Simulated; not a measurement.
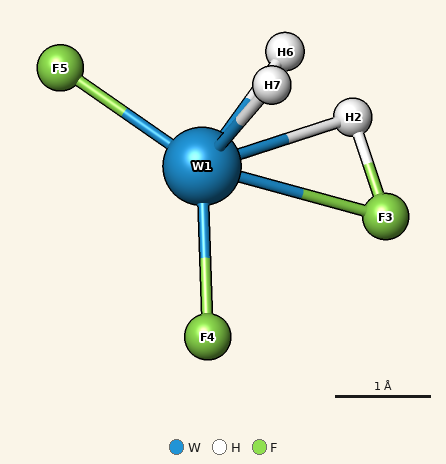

Figure 1. The structure as given in the input (ball-and-stick view, seen at an oblique angle; atoms are numbered from 1 in the order of the input). Sticks mark near contacts.

# WH$_{3}$F$_{3}$: molecular dynamics (part 1 of 4)

WH$_{3}$F$_{3}$, computed with RHF/def2-SVP.

It belongs to a series of runs on one base structure; here: dynamics from the highest image of the converged band. Figures and captions count atoms from 1; the log counts them from 0 in places.

The input:
```yaml
crystal:
  periodic: [false, false, false]
  atoms:
    - { symbol: W, position_ang: [-0.319558, 0.39473, -0.016863] }
    - { symbol: H, position_ang: [0.970549, -0.799191, 0.884524] }
    - { symbol: F, position_ang: [1.634613, 0.145087, 0.765938] }
    - { symbol: F, position_ang: [0.300165, 2.144674, -0.064979] }
    - { symbol: F, position_ang: [-2.064242, -0.168575, -0.005685] }
    - { symbol: H, position_ang: [0.082834, -1.237491, 0.788103] }
    - { symbol: H, position_ang: [0.205138, -0.349233, -1.411438] }
basis:
  gaussian: { orbitals: def2-SVP }
hamiltonian:
  xc: hf
md:
  timestep: 0.5
  n_steps: 200
  ensemble: nve
  temperature: 100.0
  initial_velocities: maxwell_boltzmann
  seed: 6974
```

Launched with:
```bash
dft run input.yaml --threads 2 --pin off --max-ram 3072MiB --backend cpu --events-out ev --progress --plain --runs-dir out
```

Log:
```
Engine: dft, aarch64-unknown-linux-gnu
Functional definition: HF
  exchange = exact_x
  correlation = 0
934 factors; integrals over basis functions are off by at most 3.1e-4 eV
mean field evaluation 1: about -9959.6999 eV, gradient 4.6e1 eV
mean field evaluation 2: about -9959.8931 eV, gradient 4.7e1 eV
mean field evaluation 4: about -9964.3291 eV, gradient 3.3e0 eV
mean field evaluation 8: about -9964.4244 eV, gradient 6.3e-1 eV
mean field evaluation 16: about -9964.4406 eV, gradient 1.5e-4 eV
mean field evaluation 32: about -9960.6565 eV, gradient 3.9e0 eV
mean field evaluation 64: about -9964.4377 eV, gradient 2.1e-1 eV
mean field -9964.44059580 eV, -366.1864377553 hartree, gradient 2.3e-5 eV, S^2 0.000000; 0 other end points of the search recorded, 0 dependent functions left out
the calculation of the forces begins
reference -9964.44059580 eV, -366.1864377553 hartree; 22, 22 occupied and 67, 67 virtual orbitals, 934 factors
md step     0: t =     0.00 fs  T =   100.0 K  F+E_penalty+E_count = -9964.44059580 eV  E_kin = 0.064630 eV  conserved = -9964.37596580 eV  (111 SCF iters)
these checks for a lower state are left out or cut short: starts, cluster_reference, orbital_swaps, neighbouring_geometries, increment
934 factors; integrals over basis functions are off by at most 3.4e-4 eV
mean field -9964.43926888 eV, -366.1863889918 hartree, gradient 1.3e-5 eV, S^2 0.000000; 0 other end points of the search recorded, 0 dependent functions left out
the calculation of the forces begins
reference -9964.43926888 eV, -366.1863889918 hartree; 22, 22 occupied and 67, 67 virtual orbitals, 934 factors
md step     1: t =     0.50 fs  T =    98.0 K  F+E_penalty+E_count = -9964.43926888 eV  E_kin = 0.063324 eV  conserved = -9964.37594476 eV  (60 SCF iters)
[... from here on the SCF iterations and repeated set-up lines of each step are left out, up to the last step ...]
md step     2: t =     1.00 fs  T =    92.1 K  F+E_penalty+E_count = -9964.43546154 eV  E_kin = 0.059555 eV  conserved = -9964.37590620 eV  (60 SCF iters)
md step     3: t =     1.50 fs  T =    83.4 K  F+E_penalty+E_count = -9964.42974754 eV  E_kin = 0.053890 eV  conserved = -9964.37585709 eV  (62 SCF iters)
md step     4: t =     2.00 fs  T =    72.8 K  F+E_penalty+E_count = -9964.42287863 eV  E_kin = 0.047074 eV  conserved = -9964.37580425 eV  (62 SCF iters)
md step     5: t =     2.50 fs  T =    61.8 K  F+E_penalty+E_count = -9964.41567945 eV  E_kin = 0.039926 eV  conserved = -9964.37575308 eV  (78 SCF iters)
md step     6: t =     3.00 fs  T =    51.4 K  F+E_penalty+E_count = -9964.40895277 eV  E_kin = 0.033244 eV  conserved = -9964.37570885 eV  (74 SCF iters)
md step     7: t =     3.50 fs  T =    42.9 K  F+E_penalty+E_count = -9964.40339682 eV  E_kin = 0.027721 eV  conserved = -9964.37567537 eV  (63 SCF iters)
md step     8: t =     4.00 fs  T =    37.0 K  F+E_penalty+E_count = -9964.39954276 eV  E_kin = 0.023888 eV  conserved = -9964.37565518 eV  (57 SCF iters)
md step     9: t =     4.50 fs  T =    34.1 K  F+E_penalty+E_count = -9964.39771196 eV  E_kin = 0.022063 eV  conserved = -9964.37564928 eV  (72 SCF iters)
md step    10: t =     5.00 fs  T =    34.6 K  F+E_penalty+E_count = -9964.39799548 eV  E_kin = 0.022337 eV  conserved = -9964.37565819 eV  (71 SCF iters)
md step    11: t =     5.50 fs  T =    38.0 K  F+E_penalty+E_count = -9964.40025172 eV  E_kin = 0.024571 eV  conserved = -9964.37568051 eV  (72 SCF iters)
md step    12: t =     6.00 fs  T =    44.0 K  F+E_penalty+E_count = -9964.40412580 eV  E_kin = 0.028412 eV  conserved = -9964.37571367 eV  (60 SCF iters)
md step    13: t =     6.50 fs  T =    51.6 K  F+E_penalty+E_count = -9964.40908755 eV  E_kin = 0.033333 eV  conserved = -9964.37575504 eV  (72 SCF iters)
md step    14: t =     7.00 fs  T =    59.9 K  F+E_penalty+E_count = -9964.41448293 eV  E_kin = 0.038682 eV  conserved = -9964.37580048 eV  (61 SCF iters)
md step    15: t =     7.50 fs  T =    67.7 K  F+E_penalty+E_count = -9964.41960039 eV  E_kin = 0.043755 eV  conserved = -9964.37584490 eV  (72 SCF iters)
md step    16: t =     8.00 fs  T =    74.1 K  F+E_penalty+E_count = -9964.42374729 eV  E_kin = 0.047864 eV  conserved = -9964.37588357 eV  (63 SCF iters)
md step    17: t =     8.50 fs  T =    78.0 K  F+E_penalty+E_count = -9964.42632837 eV  E_kin = 0.050417 eV  conserved = -9964.37591173 eV  (77 SCF iters)
md step    18: t =     9.00 fs  T =    78.9 K  F+E_penalty+E_count = -9964.42692236 eV  E_kin = 0.050997 eV  conserved = -9964.37592503 eV  (62 SCF iters)
md step    19: t =     9.50 fs  T =    76.5 K  F+E_penalty+E_count = -9964.42534804 eV  E_kin = 0.049428 eV  conserved = -9964.37592053 eV  (61 SCF iters)
md step    20: t =    10.00 fs  T =    70.9 K  F+E_penalty+E_count = -9964.42170865 eV  E_kin = 0.045811 eV  conserved = -9964.37589723 eV  (74 SCF iters)
md step    21: t =    10.50 fs  T =    62.7 K  F+E_penalty+E_count = -9964.41640446 eV  E_kin = 0.040548 eV  conserved = -9964.37585675 eV  (61 SCF iters)
md step    22: t =    11.00 fs  T =    53.1 K  F+E_penalty+E_count = -9964.41010291 eV  E_kin = 0.034299 eV  conserved = -9964.37580386 eV  (60 SCF iters)
md step    23: t =    11.50 fs  T =    43.2 K  F+E_penalty+E_count = -9964.40366035 eV  E_kin = 0.027914 eV  conserved = -9964.37574629 eV  (48 SCF iters)
md step    24: t =    12.00 fs  T =    34.5 K  F+E_penalty+E_count = -9964.39799839 eV  E_kin = 0.022305 eV  conserved = -9964.37569381 eV  (58 SCF iters)
md step    25: t =    12.50 fs  T =    28.3 K  F+E_penalty+E_count = -9964.39395136 eV  E_kin = 0.018295 eV  conserved = -9964.37565636 eV  (59 SCF iters)
md step    26: t =    13.00 fs  T =    25.5 K  F+E_penalty+E_count = -9964.39211355 eV  E_kin = 0.016472 eV  conserved = -9964.37564111 eV  (72 SCF iters)
md step    27: t =    13.50 fs  T =    26.4 K  F+E_penalty+E_count = -9964.39272566 eV  E_kin = 0.017075 eV  conserved = -9964.37565111 eV  (74 SCF iters)
md step    28: t =    14.00 fs  T =    30.9 K  F+E_penalty+E_count = -9964.39562961 eV  E_kin = 0.019946 eV  conserved = -9964.37568378 eV  (73 SCF iters)
md step    29: t =    14.50 fs  T =    38.0 K  F+E_penalty+E_count = -9964.40030834 eV  E_kin = 0.024577 eV  conserved = -9964.37573164 eV  (62 SCF iters)
md step    30: t =    15.00 fs  T =    46.8 K  F+E_penalty+E_count = -9964.40599988 eV  E_kin = 0.030216 eV  conserved = -9964.37578429 eV  (76 SCF iters)
md step    31: t =    15.50 fs  T =    55.7 K  F+E_penalty+E_count = -9964.41185594 eV  E_kin = 0.036024 eV  conserved = -9964.37583154 eV  (63 SCF iters)
md step    32: t =    16.00 fs  T =    63.8 K  F+E_penalty+E_count = -9964.41710371 eV  E_kin = 0.041239 eV  conserved = -9964.37586455 eV  (108 SCF iters)
md step    33: t =    16.50 fs  T =    70.1 K  F+E_penalty+E_count = -9964.42118116 eV  E_kin = 0.045303 eV  conserved = -9964.37587860 eV  (77 SCF iters)
md step    34: t =    17.00 fs  T =    74.2 K  F+E_penalty+E_count = -9964.42381995 eV  E_kin = 0.047948 eV  conserved = -9964.37587179 eV  (61 SCF iters)
md step    35: t =    17.50 fs  T =    76.2 K  F+E_penalty+E_count = -9964.42507717 eV  E_kin = 0.049232 eV  conserved = -9964.37584561 eV  (61 SCF iters)
md step    36: t =    18.00 fs  T =    76.6 K  F+E_penalty+E_count = -9964.42531817 eV  E_kin = 0.049515 eV  conserved = -9964.37580313 eV  (79 SCF iters)
md step    37: t =    18.50 fs  T =    76.5 K  F+E_penalty+E_count = -9964.42516777 eV  E_kin = 0.049419 eV  conserved = -9964.37574920 eV  (62 SCF iters)
md step    38: t =    19.00 fs  T =    77.0 K  F+E_penalty+E_count = -9964.42543915 eV  E_kin = 0.049750 eV  conserved = -9964.37568914 eV  (76 SCF iters)
md step    39: t =    19.50 fs  T =    79.6 K  F+E_penalty+E_count = -9964.42705302 eV  E_kin = 0.051424 eV  conserved = -9964.37562871 eV  (71 SCF iters)
md step    40: t =    20.00 fs  T =    85.7 K  F+E_penalty+E_count = -9964.43094913 eV  E_kin = 0.055374 eV  conserved = -9964.37557479 eV  (76 SCF iters)
md step    41: t =    20.50 fs  T =    96.6 K  F+E_penalty+E_count = -9964.43798458 eV  E_kin = 0.062449 eV  conserved = -9964.37553603 eV  (64 SCF iters)
md step    42: t =    21.00 fs  T =   113.4 K  F+E_penalty+E_count = -9964.44880617 eV  E_kin = 0.073282 eV  conserved = -9964.37552455 eV  (77 SCF iters)
md step    43: t =    21.50 fs  T =   136.3 K  F+E_penalty+E_count = -9964.46367684 eV  E_kin = 0.088120 eV  conserved = -9964.37555704 eV  (67 SCF iters)
md step    44: t =    22.00 fs  T =   164.9 K  F+E_penalty+E_count = -9964.48224418 eV  E_kin = 0.106591 eV  conserved = -9964.37565316 eV  (79 SCF iters)
md step    45: t =    22.50 fs  T =   197.2 K  F+E_penalty+E_count = -9964.50327812 eV  E_kin = 0.127448 eV  conserved = -9964.37582982 eV  (66 SCF iters)
md step    46: t =    23.00 fs  T =   229.6 K  F+E_penalty+E_count = -9964.52448847 eV  E_kin = 0.148408 eV  conserved = -9964.37608023 eV  (76 SCF iters)
md step    47: t =    23.50 fs  T =   257.4 K  F+E_penalty+E_count = -9964.54270122 eV  E_kin = 0.166353 eV  conserved = -9964.37634813 eV  (64 SCF iters)
md step    48: t =    24.00 fs  T =   275.8 K  F+E_penalty+E_count = -9964.55477678 eV  E_kin = 0.178269 eV  conserved = -9964.37650734 eV  (62 SCF iters)
md step    49: t =    24.50 fs  T =   283.3 K  F+E_penalty+E_count = -9964.55947612 eV  E_kin = 0.183075 eV  conserved = -9964.37640069 eV  (76 SCF iters)
md step    50: t =    25.00 fs  T =   284.1 K  F+E_penalty+E_count = -9964.55958231 eV  E_kin = 0.183601 eV  conserved = -9964.37598091 eV  (76 SCF iters)
md step    51: t =    25.50 fs  T =   288.9 K  F+E_penalty+E_count = -9964.56221468 eV  E_kin = 0.186743 eV  conserved = -9964.37547166 eV  (63 SCF iters)
md step    52: t =    26.00 fs  T =   309.4 K  F+E_penalty+E_count = -9964.57525517 eV  E_kin = 0.199954 eV  conserved = -9964.37530118 eV  (79 SCF iters)
md step    53: t =    26.50 fs  T =   348.8 K  F+E_penalty+E_count = -9964.60116497 eV  E_kin = 0.225452 eV  conserved = -9964.37571313 eV  (72 SCF iters)
md step    54: t =    27.00 fs  T =   398.0 K  F+E_penalty+E_count = -9964.63368887 eV  E_kin = 0.257220 eV  conserved = -9964.37646904 eV  (59 SCF iters)
md step    55: t =    27.50 fs  T =   440.0 K  F+E_penalty+E_count = -9964.66143904 eV  E_kin = 0.284381 eV  conserved = -9964.37705846 eV  (57 SCF iters)
md step    56: t =    28.00 fs  T =   461.5 K  F+E_penalty+E_count = -9964.67540569 eV  E_kin = 0.298257 eV  conserved = -9964.37714869 eV  (70 SCF iters)
md step    57: t =    28.50 fs  T =   460.0 K  F+E_penalty+E_count = -9964.67406159 eV  E_kin = 0.297302 eV  conserved = -9964.37675966 eV  (71 SCF iters)
md step    58: t =    29.00 fs  T =   444.3 K  F+E_penalty+E_count = -9964.66330552 eV  E_kin = 0.287178 eV  conserved = -9964.37612766 eV  (63 SCF iters)
md step    59: t =    29.50 fs  T =   429.3 K  F+E_penalty+E_count = -9964.65297537 eV  E_kin = 0.277458 eV  conserved = -9964.37551769 eV  (76 SCF iters)
md step    60: t =    30.00 fs  T =   429.5 K  F+E_penalty+E_count = -9964.65269182 eV  E_kin = 0.277560 eV  conserved = -9964.37513171 eV  (64 SCF iters)
md step    61: t =    30.50 fs  T =   454.1 K  F+E_penalty+E_count = -9964.66857247 eV  E_kin = 0.293479 eV  conserved = -9964.37509297 eV  (64 SCF iters)
md step    62: t =    31.00 fs  T =   504.0 K  F+E_penalty+E_count = -9964.70120710 eV  E_kin = 0.325759 eV  conserved = -9964.37544773 eV  (77 SCF iters)
md step    63: t =    31.50 fs  T =   570.7 K  F+E_penalty+E_count = -9964.74497178 eV  E_kin = 0.368831 eV  conserved = -9964.37614097 eV  (120 SCF iters)
md step    64: t =    32.00 fs  T =   637.7 K  F+E_penalty+E_count = -9964.78908294 eV  E_kin = 0.412125 eV  conserved = -9964.37695830 eV  (80 SCF iters)
md step    65: t =    32.50 fs  T =   686.5 K  F+E_penalty+E_count = -9964.82119074 eV  E_kin = 0.443700 eV  conserved = -9964.37749095 eV  (79 SCF iters)
md step    66: t =    33.00 fs  T =   706.3 K  F+E_penalty+E_count = -9964.83374439 eV  E_kin = 0.456461 eV  conserved = -9964.37728297 eV  (58 SCF iters)
md step    67: t =    33.50 fs  T =   702.8 K  F+E_penalty+E_count = -9964.83050799 eV  E_kin = 0.454225 eV  conserved = -9964.37628347 eV  (76 SCF iters)
md step    68: t =    34.00 fs  T =   698.4 K  F+E_penalty+E_count = -9964.82659889 eV  E_kin = 0.451368 eV  conserved = -9964.37523109 eV  (76 SCF iters)
md step    69: t =    34.50 fs  T =   715.2 K  F+E_penalty+E_count = -9964.83736069 eV  E_kin = 0.462222 eV  conserved = -9964.37513891 eV  (77 SCF iters)
md step    70: t =    35.00 fs  T =   755.0 K  F+E_penalty+E_count = -9964.86405264 eV  E_kin = 0.487938 eV  conserved = -9964.37611439 eV  (62 SCF iters)
md step    71: t =    35.50 fs  T =   797.1 K  F+E_penalty+E_count = -9964.89241109 eV  E_kin = 0.515198 eV  conserved = -9964.37721323 eV  (70 SCF iters)
md step    72: t =    36.00 fs  T =   817.6 K  F+E_penalty+E_count = -9964.90599408 eV  E_kin = 0.528426 eV  conserved = -9964.37756812 eV  (71 SCF iters)
md step    73: t =    36.50 fs  T =   807.6 K  F+E_penalty+E_count = -9964.89904969 eV  E_kin = 0.521946 eV  conserved = -9964.37710333 eV  (71 SCF iters)
md step    74: t =    37.00 fs  T =   776.8 K  F+E_penalty+E_count = -9964.87831479 eV  E_kin = 0.502061 eV  conserved = -9964.37625385 eV  (67 SCF iters)
md step    75: t =    37.50 fs  T =   744.8 K  F+E_penalty+E_count = -9964.85683985 eV  E_kin = 0.481363 eV  conserved = -9964.37547684 eV  (76 SCF iters)
md step    76: t =    38.00 fs  T =   730.0 K  F+E_penalty+E_count = -9964.84686260 eV  E_kin = 0.471809 eV  conserved = -9964.37505379 eV  (76 SCF iters)
md step    77: t =    38.50 fs  T =   742.7 K  F+E_penalty+E_count = -9964.85511968 eV  E_kin = 0.480014 eV  conserved = -9964.37510535 eV  (77 SCF iters)
md step    78: t =    39.00 fs  T =   781.6 K  F+E_penalty+E_count = -9964.88075942 eV  E_kin = 0.505127 eV  conserved = -9964.37563262 eV  (78 SCF iters)
md step    79: t =    39.50 fs  T =   833.8 K  F+E_penalty+E_count = -9964.91539556 eV  E_kin = 0.538900 eV  conserved = -9964.37649604 eV  (81 SCF iters)
md step    80: t =    40.00 fs  T =   879.3 K  F+E_penalty+E_count = -9964.94562385 eV  E_kin = 0.568283 eV  conserved = -9964.37734113 eV  (72 SCF iters)
md step    81: t =    40.50 fs  T =   899.4 K  F+E_penalty+E_count = -9964.95888458 eV  E_kin = 0.581275 eV  conserved = -9964.37760966 eV  (71 SCF iters)
md step    82: t =    41.00 fs  T =   889.8 K  F+E_penalty+E_count = -9964.95196408 eV  E_kin = 0.575080 eV  conserved = -9964.37688360 eV  (72 SCF iters)
md step    83: t =    41.50 fs  T =   868.1 K  F+E_penalty+E_count = -9964.93655814 eV  E_kin = 0.561027 eV  conserved = -9964.37553156 eV  (72 SCF iters)
md step    84: t =    42.00 fs  T =   863.6 K  F+E_penalty+E_count = -9964.93295318 eV  E_kin = 0.558171 eV  conserved = -9964.37478206 eV  (71 SCF iters)
md step    85: t =    42.50 fs  T =   892.2 K  F+E_penalty+E_count = -9964.95210788 eV  E_kin = 0.576647 eV  conserved = -9964.37546061 eV  (73 SCF iters)
md step    86: t =    43.00 fs  T =   939.5 K  F+E_penalty+E_count = -9964.98408450 eV  E_kin = 0.607183 eV  conserved = -9964.37690125 eV  (58 SCF iters)
md step    87: t =    43.50 fs  T =   974.1 K  F+E_penalty+E_count = -9965.00737514 eV  E_kin = 0.629566 eV  conserved = -9964.37780919 eV  (58 SCF iters)
md step    88: t =    44.00 fs  T =   974.8 K  F+E_penalty+E_count = -9965.00764215 eV  E_kin = 0.629986 eV  conserved = -9964.37765581 eV  (71 SCF iters)
md step    89: t =    44.50 fs  T =   943.1 K  F+E_penalty+E_count = -9964.98633399 eV  E_kin = 0.609544 eV  conserved = -9964.37679002 eV  (71 SCF iters)
md step    90: t =    45.00 fs  T =   898.1 K  F+E_penalty+E_count = -9964.95625526 eV  E_kin = 0.580454 eV  conserved = -9964.37580175 eV  (72 SCF iters)
md step    91: t =    45.50 fs  T =   862.7 K  F+E_penalty+E_count = -9964.93267372 eV  E_kin = 0.557558 eV  conserved = -9964.37511576 eV  (72 SCF iters)
md step    92: t =    46.00 fs  T =   853.2 K  F+E_penalty+E_count = -9964.92639475 eV  E_kin = 0.551453 eV  conserved = -9964.37494133 eV  (71 SCF iters)
md step    93: t =    46.50 fs  T =   874.0 K  F+E_penalty+E_count = -9964.94016359 eV  E_kin = 0.564835 eV  conserved = -9964.37532840 eV  (61 SCF iters)
md step    94: t =    47.00 fs  T =   915.5 K  F+E_penalty+E_count = -9964.96785074 eV  E_kin = 0.591680 eV  conserved = -9964.37617043 eV  (62 SCF iters)
md step    95: t =    47.50 fs  T =   958.2 K  F+E_penalty+E_count = -9964.99642484 eV  E_kin = 0.619291 eV  conserved = -9964.37713338 eV  (71 SCF iters)
md step    96: t =    48.00 fs  T =   980.9 K  F+E_penalty+E_count = -9965.01157519 eV  E_kin = 0.633942 eV  conserved = -9964.37763277 eV  (74 SCF iters)
md step    97: t =    48.50 fs  T =   974.2 K  F+E_penalty+E_count = -9965.00677377 eV  E_kin = 0.629651 eV  conserved = -9964.37712275 eV  (143 SCF iters)
md step    98: t =    49.00 fs  T =   951.7 K  F+E_penalty+E_count = -9964.99083614 eV  E_kin = 0.615053 eV  conserved = -9964.37578292 eV  (71 SCF iters)
md step    99: t =    49.50 fs  T =   942.9 K  F+E_penalty+E_count = -9964.98419486 eV  E_kin = 0.609383 eV  conserved = -9964.37481230 eV  (76 SCF iters)
md step   100: t =    50.00 fs  T =   968.3 K  F+E_penalty+E_count = -9965.00110735 eV  E_kin = 0.625829 eV  conserved = -9964.37527868 eV  (77 SCF iters)
md step   101: t =    50.50 fs  T =  1017.9 K  F+E_penalty+E_count = -9965.03459962 eV  E_kin = 0.657878 eV  conserved = -9964.37672207 eV  (62 SCF iters)
md step   102: t =    51.00 fs  T =  1060.1 K  F+E_penalty+E_count = -9965.06291597 eV  E_kin = 0.685145 eV  conserved = -9964.37777062 eV  (60 SCF iters)
md step   103: t =    51.50 fs  T =  1070.0 K  F+E_penalty+E_count = -9965.06929937 eV  E_kin = 0.691573 eV  conserved = -9964.37772638 eV  (75 SCF iters)
md step   104: t =    52.00 fs  T =  1046.3 K  F+E_penalty+E_count = -9965.05311460 eV  E_kin = 0.676229 eV  conserved = -9964.37688588 eV  (80 SCF iters)
md step   105: t =    52.50 fs  T =  1006.5 K  F+E_penalty+E_count = -9965.02639071 eV  E_kin = 0.650514 eV  conserved = -9964.37587705 eV  (77 SCF iters)
md step   106: t =    53.00 fs  T =   973.7 K  F+E_penalty+E_count = -9965.00448429 eV  E_kin = 0.629319 eV  conserved = -9964.37516487 eV  (79 SCF iters)
md step   107: t =    53.50 fs  T =   964.8 K  F+E_penalty+E_count = -9964.99853484 eV  E_kin = 0.623565 eV  conserved = -9964.37496969 eV  (63 SCF iters)
md step   108: t =    54.00 fs  T =   984.5 K  F+E_penalty+E_count = -9965.01162612 eV  E_kin = 0.636290 eV  conserved = -9964.37533572 eV  (64 SCF iters)
```

The run behind this (7 atoms in its input) took 2.5 min of wall time on 2 threads of Arm Neoverse V2, with a peak memory of 0.18 GiB. The host was shared, so the time is rough. The program was a development build.
